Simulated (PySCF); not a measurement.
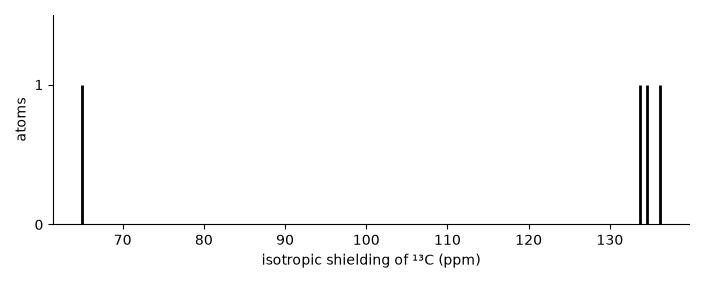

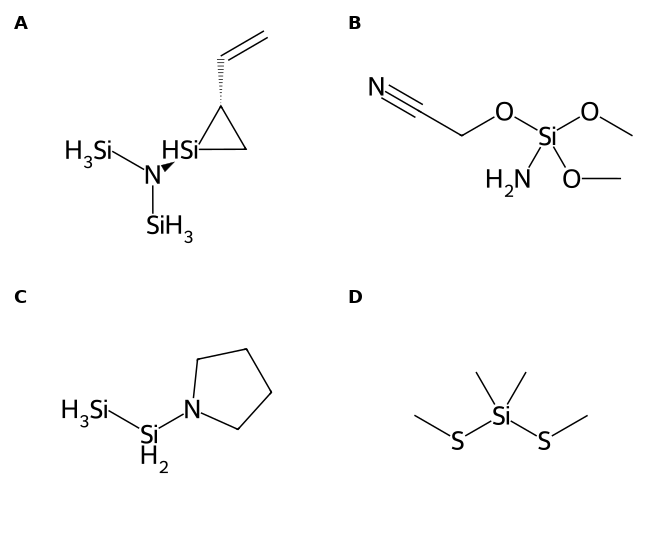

The sticks are computed shieldings of one of the molecules, for one fixed geometry (GFN2-xTB) with near-equal lines merged to their mean. Low shielding means a high chemical shift. Method: GIAO PBE0/pcSseg-1 NMR shielding, non-relativistic, gas phase (PySCF 2.14.0).

Match the spectrum to a structure.

Answer. B, `CO[Si](N)(OC)OCC#N`. Its 4 C atoms give lines at 65.0, 133.7, 134.6, 136.2 ppm.

The geometry is semi-empirical. Around Si such bond lengths and angles can be off by a tenth of an ångström or more and by several degrees, and values that hang on the shape move with them.

Timing: 4 timed runs behind this (PBE0/pcSseg-1 NMR shielding; inputs of 19 to 21 atoms) took 30 to 47 s of wall time each, on one thread (processor not recorded).
